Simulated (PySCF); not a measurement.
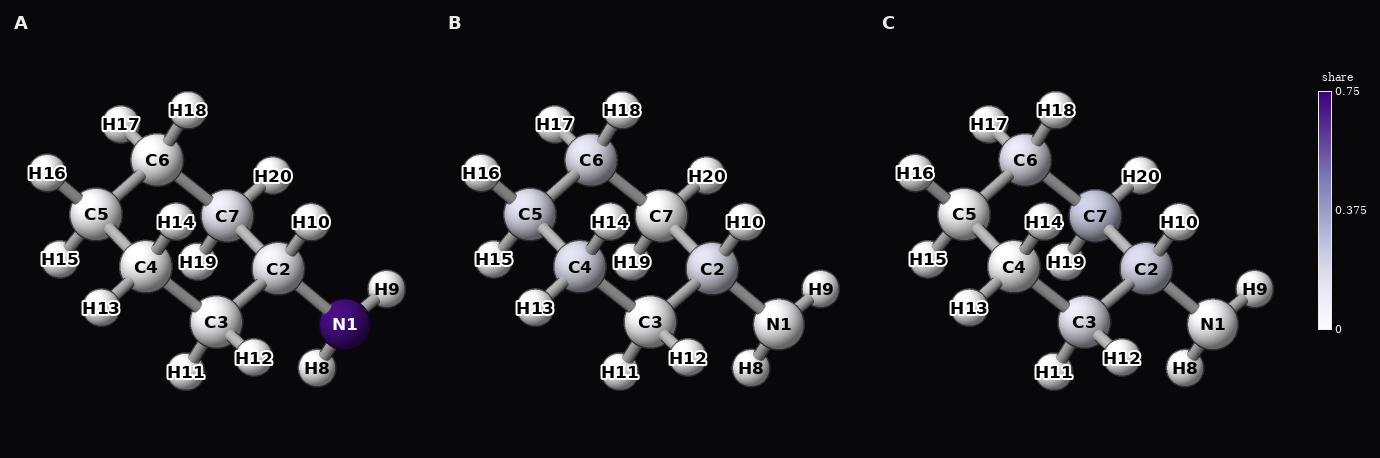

Each panel colours the atoms by their Löwdin share in one orbital (up to four of the largest shares; other atoms are shown as zero). Computed geometry: PBE0-D3(BJ)/def2-SVP optimisation. No frequency run is at hand to confirm it as a minimum. Level of theory: PBE0/6-31+G* (PySCF 2.14.0).

> The panels show the HOMO, LUMO, LUMO+1, in some order. Which is which?

A: HOMO, −6.71 eV; N1 0.71, C7 0.11, C2 0.08
B: LUMO+1, 0.61 eV; C4 0.17, C2 0.16, C5 0.16, C6 0.15
C: LUMO, 0.36 eV; C7 0.23, C2 0.19, C6 0.14, C3 0.13

Time and hardware: the TDDFT PBE0/6-31+G* run behind this (20 atoms in its input) took 27 s (wall time) on one thread (processor not recorded).
